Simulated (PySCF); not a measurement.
# C2HF2Ga (SMILES C#[C][Ga]([F])[F]) at r2SCAN/def2-SVP

What is the vertical singlet–triplet gap of C2HF2Ga at r2SCAN/def2-SVP? Input form: a Python script.

Program for the calculation: PySCF 2.14.0.

## 1. The structure to begin with

The species is C2HF2Ga (6 atoms), meant as a singlet with charge 0. As SMILES, `C#[C][Ga]([F])[F]`. Geometry: relaxed at PBE0-D4/def2-TZVP.

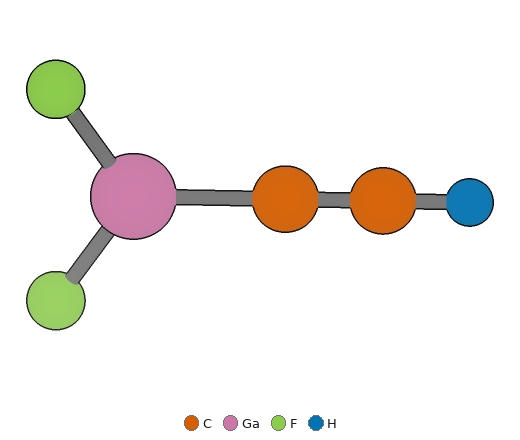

The structure, seen from a chosen angle (carbon orange, gallium pink, fluorine green, hydrogen blue).

## 2. A single-point energy at r2SCAN/def2-SVP

run.py reads:

```python
from pyscf import gto, dft

mol = gto.M(
    atom='''
C     -0.242600     0.981600     1.587200
C     -0.087000     0.352900     0.570900
Ga     0.154500    -0.624900    -1.010200
F      0.241600    -2.356000    -1.061300
F      0.313800     0.108300    -2.573600
H     -0.380300     1.538200     2.487000
''',
    basis='def2-svp',
    verbose=3,
    max_memory=1860,
)

mf = dft.RKS(mol, xc='r2scan')
mf.conv_tol = 1e-10
mf.grids.level = 7
mf.kernel()
if not mf.converged:
    mf = mf.newton().run(mf.mo_coeff, mf.mo_occ)

e_final = mf.e_tot
print(f'total energy: {e_final:.8f} hartree')
```

Started as:

```bash
OMP_NUM_THREADS=1 python run.py
```

The log of the run:

```text
converged SCF energy = -2200.76930242569
total energy: -2200.76930243 hartree
```

Run time: 84 s. Hardware: 1 thread of Arm Neoverse V1, shared host; peak memory 0.5 GiB.

## 3. The triplet, same level

calc.py reads:

```python
from pyscf import gto, dft

mol = gto.M(
    atom='''
C       -0.242600       0.981600       1.587200
C       -0.087000       0.352900       0.570900
Ga       0.154500      -0.624900      -1.010200
F        0.241600      -2.356000      -1.061300
F        0.313800       0.108300      -2.573600
H       -0.380300       1.538200       2.487000
''',
    basis='def2-svp',
    verbose=3,
    spin=2,
    max_memory=1860,
)

mf = dft.UKS(mol, xc='r2scan')
mf.conv_tol = 1e-10
mf.grids.level = 7
mf.kernel()
if not mf.converged:
    mf = mf.newton().run(mf.mo_coeff, mf.mo_occ)

e_final = mf.e_tot
print('E = %.10f Eh' % e_final)
```

Started as:

```bash
OMP_NUM_THREADS=1 python calc.py
```

The log of the run:

```text
WARN: HOMO -0.10590956125987 >= LUMO -0.361156271953759

WARN: HOMO -0.120948722668955 >= LUMO -0.134801022298012

WARN: HOMO -0.098034456727675 >= LUMO -0.218812693118902

WARN: HOMO -0.12998899909385 >= LUMO -0.31122219766879

WARN: HOMO -0.113058958958514 >= LUMO -0.283104668689051

WARN: HOMO -0.11832602974158 >= LUMO -0.294552639225363

WARN: HOMO -0.120566609263933 >= LUMO -0.291942612608976

WARN: HOMO -0.120977737071476 >= LUMO -0.288833762456494

WARN: HOMO -0.122990377798781 >= LUMO -0.290864681528353

WARN: HOMO -0.12261339660032 >= LUMO -0.290325740666052

WARN: HOMO -0.122644238569749 >= LUMO -0.290273472209982

WARN: HOMO -0.122677655389581 >= LUMO -0.29020254914082

WARN: HOMO -0.122648716483452 >= LUMO -0.290185293166173

WARN: HOMO -0.122676834677153 >= LUMO -0.290192693114403

WARN: HOMO -0.122658885944453 >= LUMO -0.29018383608059

WARN: HOMO -0.12265804564848 >= LUMO -0.290156150407614

WARN: HOMO -0.122686964626185 >= LUMO -0.290211324121002

WARN: HOMO -0.122673708051598 >= LUMO -0.290225015707176

WARN: HOMO -0.122648410510672 >= LUMO -0.290180722726681

WARN: HOMO -0.122658221315175 >= LUMO -0.290192513183684

WARN: HOMO -0.122661070347946 >= LUMO -0.290199008117837

WARN: HOMO -0.122657335669326 >= LUMO -0.290193980057218

WARN: HOMO -0.122657214986811 >= LUMO -0.290193682874386

WARN: HOMO -0.122658232349004 >= LUMO -0.290195865081017

converged SCF energy = -2200.57511505486  <S^2> = 2.0075792  2S+1 = 3.0050485
E = -2200.5751150549 Eh
```

Wall time 4.8 min (1 thread of Arm Neoverse V1, shared host); peak memory 0.54 GiB.

## 4. What came out

Level: r2SCAN/def2-SVP.

| quantity | value |
| --- | --- |
| singlet: total energy | -2200.76930 Eh |
| singlet: dipole moment | 3.13 D |
| singlet: HOMO energy | -8.09 eV |
| singlet: LUMO energy | -2.31 eV |
| singlet: HOMO–LUMO gap | 5.78 eV |
| triplet: total energy | -2200.57512 Eh |
| triplet: dipole moment | 5.52 D |
| triplet: HOMO energy (highest over α and β) | -3.34 eV |
| triplet: ⟨S²⟩ | 2.008 |
| vertical energy of the triplet above the singlet | 5.284 eV |

**Reading.** At this shape the triplet lies 5.28 eV (122 kcal/mol) above the singlet.
